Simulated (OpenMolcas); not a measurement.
**SiF4 (silicon tetrafluoride): TPSSh/def-TZVP (RICD fitting, PCM carbontetrachloride)**

What is the vertical ionisation energy of SiF4 (silicon tetrafluoride) at TPSSh/def-TZVP (RICD fitting, PCM carbontetrachloride)? 

The results are computed with OpenMolcas 26.06.

3 further runs of the same task are left out: 1 that didn't finish, 2 set aside as unsound or not needed.

**1. The structure to begin with**

SiF4: 5 atoms, total charge 0, spin state singlet. SMILES: `F[Si](F)(F)F`. The coordinates come from a GFN2-xTB relaxation.

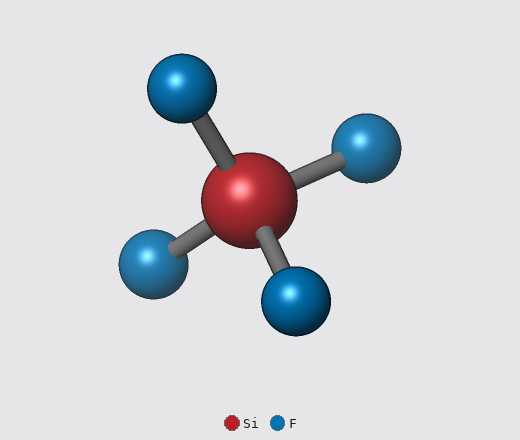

Viewed from a chosen angle; silicon red, fluorine blue.

**2. Energy and one-electron properties at TPSSh/def-TZVP (RICD fitting, PCM carbontetrachloride)**

struct.xyz reads:

```xyz
5

Si    -0.000700     0.000340    -0.000360
F      0.012160    -0.018360     1.565530
F      1.473030     0.010450    -0.529820
F     -0.745860     1.282160    -0.504010
F     -0.738620    -1.274590    -0.531350
```

test.inp reads:

```
* F4Si Kohn-Sham DFT

&GATEWAY
 Coord = struct.xyz
 Basis = def-TZVP
 Group = NoSym
 RICD
 aCD
 RF-Input
 PCM-Model
 Solvent=carbontetrachloride
 End of RF-Input

&SEWARD

&SCF
 KSDFT = HYB_MGGA_XC_TPSSH
 PrOrbitals = 1 2

&LOCALISATION
 Cholesky
```

Launch:

```console
$ export MOLCAS_MEM=1860
$ pymolcas test.inp > test.log
```

Output:

```text
--- Start Module: gateway ---
[...]
--- Stop Module: gateway /rc=_RC_ALL_IS_WELL_ ---
[...]
      Basis functions           98
[...]
--- Start Module: scf ---
[...]
       Convergence after  10 Iterations
[...]
::    Total KS-DFT energy                            -689.2747816761
[...]
      Total spin, S                                     0.0000000000
[...]
      Total electronic charge=   50.000000
      Total            charge=   -0.000000
[...]
      Dipole Moment (debye):
      Origin of the operator (angstrom)=   -0.0001    0.0000   -0.0000
                   X= -8.4619E-03               Y=  4.0433E-03               Z= -4.8891E-03           Total=  1.0576E-02
      Quadrupole Moment (debye*angstrom):
[...]
--- Stop Module: scf /rc=_RC_ALL_IS_WELL_ ---
[...]
--- Start Module: localisation ---
[...]
--- Stop Module: localisation /rc=_RC_ALL_IS_WELL_ ---
[...]
```

Run time: 11 s. Hardware: 1 thread of Arm Neoverse V1, shared host; peak memory 0.26 GiB.

Atomic charges (e):

| atom | Mulliken |
| --- | --- |
| Si1 | +1.008 |
| F2 | -0.252 |
| F3 | -0.252 |
| F4 | -0.252 |
| F5 | -0.252 |

**3. The doublet cation**

struct.xyz is that of step 2.

test.inp reads:

```
* F4Si Kohn-Sham DFT

&GATEWAY
  COORD
  struct.xyz
  BASIS
  def-TZVP
  GROUP
  NoSym
  RICD
  ACD
  RF-INPUT
  PCM-Model
  Solvent=carbontetrachloride
  End of RF-Input

&SEWARD

&SCF
  UHF
  CHARGE
  1
  SPIN
  2
  KSDFT
  HYB_MGGA_XC_TPSSH
  PRORBITALS
  1 2
```

Launch:

```console
$ export MOLCAS_MEM=1860
$ pymolcas test.inp > test.log
```

Output:

```text
--- Start Module: gateway ---
[...]
--- Stop Module: gateway /rc=_RC_ALL_IS_WELL_ ---
--- Start Module: seward ---
[...]
      Basis functions           98
--- Stop Module: seward /rc=_RC_ALL_IS_WELL_ ---
[...]
--- Start Module: scf ---
[...]
       Convergence after  51 Iterations
[...]
::    Total KS-DFT energy                            -688.7874068190
[...]
      Total spin, S                                     0.5021928773
[...]
      Total electronic charge=   49.000000
      Total            charge=    1.000000
[...]
      Dipole Moment (debye):
      Origin of the operator (angstrom)=   -0.0001    0.0000   -0.0000
                   X=  3.1557E-03               Y=  5.3652E-04               Z=  1.1435E-03           Total=  3.3991E-03
      Center of Charge (angstrom)
[...]
--- Stop Module: scf /rc=_RC_ALL_IS_WELL_ ---
[...]
```

Run time: 60 s. Hardware: 1 thread of Arm Neoverse V1, shared host; peak memory 0.26 GiB.

Atomic charges (e):

| atom | Mulliken |
| --- | --- |
| Si1 | +1.000 |
| F2 | +0.000 |
| F3 | +0.001 |
| F4 | -0.001 |
| F5 | -0.000 |

**4. Outcome**

Level: TPSSh/def-TZVP (RICD fitting, PCM carbontetrachloride).

| quantity | value |
| --- | --- |
| singlet SiF4: total energy | -689.27478 Eh |
| singlet SiF4: dipole moment | 0.01 D |
| singlet SiF4: HOMO energy | -11.46 eV |
| singlet SiF4: LUMO energy | 0.04 eV |
| singlet SiF4: HOMO–LUMO gap | 11.50 eV |
| doublet cation: total energy | -688.78741 Eh |
| doublet cation: HOMO energy (highest over α and β) | -16.07 eV |
| doublet cation: LUMO energy (lowest over α and β) | -15.08 eV |
| doublet cation: ⟨S²⟩ | 0.754 |
| vertical ionisation energy (to the doublet cation) | 13.262 eV |

In words: This program's gradients are faulty for this kind of reference, so any forces in the log (doublet cation) can't be trusted; the energy can. The vertical ionisation energy comes to 13.26 eV (306 kcal/mol). The continuum is in equilibrium with both charges, so this lies below a true vertical value in solution, where the slow polarisation stays frozen. −ε(HOMO) before ionisation, 11.46 eV, is 1.81 eV below this ionisation energy. Mulliken charges (doublet cation) run from -0.00 on F4 to +1.00 on Si1.
